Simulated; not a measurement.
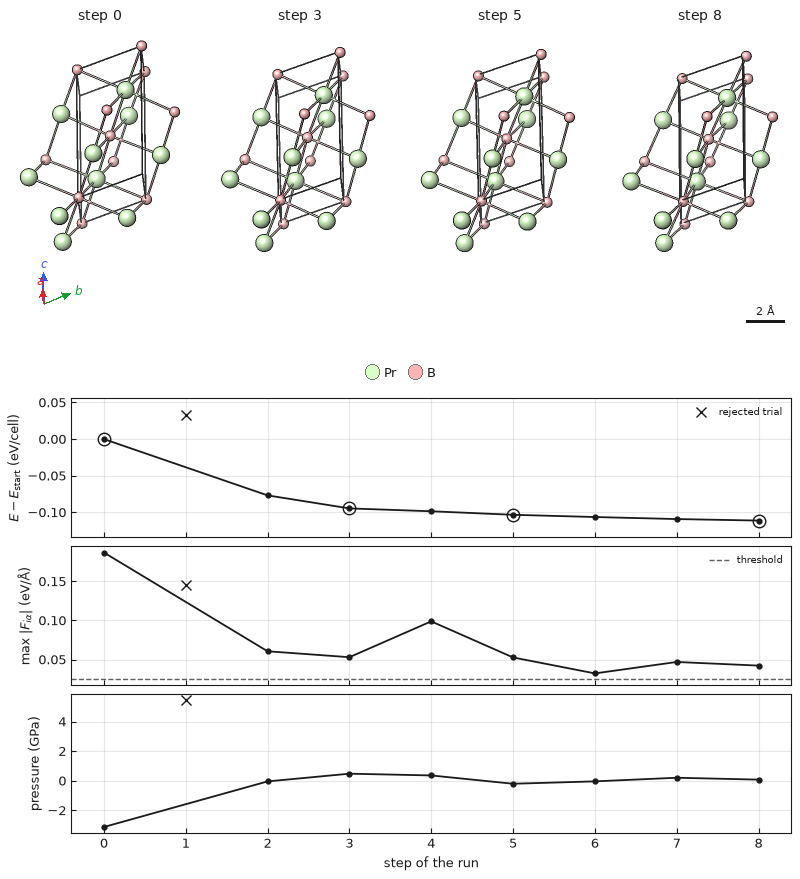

Frames of a relaxation of a crystal of PrB (a generated structure, set up in P1) (coarse preliminary run), marked on the history of the run. The picture is a ball-and-stick view of the cell of the calculation, reduced to other axes, seen from a free direction. Lengths and directions refer to the drawn axes.

Level of theory: DFT PBE, scalar-relativistic, plane waves, PAW; 4f electrons in the core of a trivalent norm-conserving potential.

Input file:
```yaml
crystal:
  lattice:
    - [-0.010754829, -2.9082713472, -2.9489936987]
    - [-2.8420015308, -0.0260052311, -2.9337432966]
    - [2.7421481649, 2.762666775, -5.7416279962]
  atoms:
    - { symbol: Pr, position: [0.227230831, 0.267786342, 0.2502021654] }
    - { symbol: Pr, position: [0.7443764747, 0.7615826184, 0.7504776268] }
    - { symbol: B, position: [0.4959857521, 0.4849020592, 0.5058823371] }
    - { symbol: B, position: [1.0324069421, 0.9857289804, 0.9934378707] }
basis:
  ecutwfc: 660
kpoints:
  mp_grid: { grid: [6, 6, 6] }
hamiltonian:
  xc: pbe
  pseudopotentials:
    kind: paw
    paw: { Pr: "pseudopotentials/pbe/nc/lanthanide_3plus/Pr.nc.paw" }
scf:
  occupations: { method: gaussian, width: 0.2 }
  lower_state_search: "off"
output:
  forces: true
  stress: true
  eigenvalues: true
relax:
  adjacent_minimum: "off"
  f_tol: 0.025
  max_steps: 60
  cell: { stress_tol: 0.25 }
```

Run as
```bash
dft run input.yaml --threads 1 --pin off --max-ram 2560MiB --backend cpu --events-out ev --progress --plain --runs-dir out
```

Question: Describe the path.

Answer: The run was cut off at its time limit before the relaxation converged, so the last structure is only a point on the way. Over 7 accepted moves (8 points after the start) the energy falls by 0.111 eV per cell of the calculation. The largest force component goes from 0.19 to 0.042 eV/Å. Pressure: −3.12 GPa at the start and 0.08 GPa at the end. The line search rejected the trial step at point 1 of the run. The largest move relative to the cell is that of B3, 0.22 Å roughly along [2 −1 0]. By element the largest moves are B 0.22 Å, Pr 0.06 Å. The volume changes by −5.1 %, with a 4.040 → 3.982 Å (−1.4 %), b 4.085 → 4.069 Å (−0.4 %), c 6.844 → 6.591 Å (−3.7 %), α 74.0° → 76.0°, β 73.6° → 77.7°, γ 61.3° → 59.7°. Among the contacts that change: Pr1–B3 2.924 → 2.673 Å, Pr1–B3 (another image) 2.829 → 3.044 Å, Pr1–B3 (another image) 2.900 → 2.732 Å, Pr2–B3 2.856 → 2.697 Å. Bond angles that change, for instance: Pr1–B3–Pr2 88.3° → 98.3°, Pr1–B3–Pr2 178.9° → 170.2°, Pr1–B3–Pr1 89.1° → 97.7°. The space group stays P1 (No. 1). Cost: 9.7 min on 1 thread of Intel(R) Xeon(R) Processor @ 2.50GHz (Skylake/Cascade Lake), on a shared host, peak memory 0.61 GiB. From step 0 to 3: B3 moves most (0.13 Å), volume −6.1 %, energy −94.6 meV per cell of the calculation. From step 3 to 5: B3 moves most (0.06 Å), volume +1.2 %, energy −8.7 meV per cell of the calculation. From step 5 to 8: B4 moves most (0.07 Å), volume −0.1 %, energy −7.9 meV per cell of the calculation.

```tsv
step	E − E(0), meV/atom	largest force component, eV/Å	pressure, GPa	volume, Å³/atom	note
0	0.00	0.1869	-3.12	23.427	
1	8.18	0.1456	5.42	20.518	rejected
2	-19.20	0.0605	-0.04	22.178	
3	-23.65	0.0530	0.48	21.990	
4	-24.63	0.0988	0.36	22.070	
5	-25.83	0.0527	-0.20	22.259	
6	-26.59	0.0322	-0.04	22.233	
7	-27.29	0.0468	0.20	22.222	
8	-27.80	0.0422	0.08	22.228
```
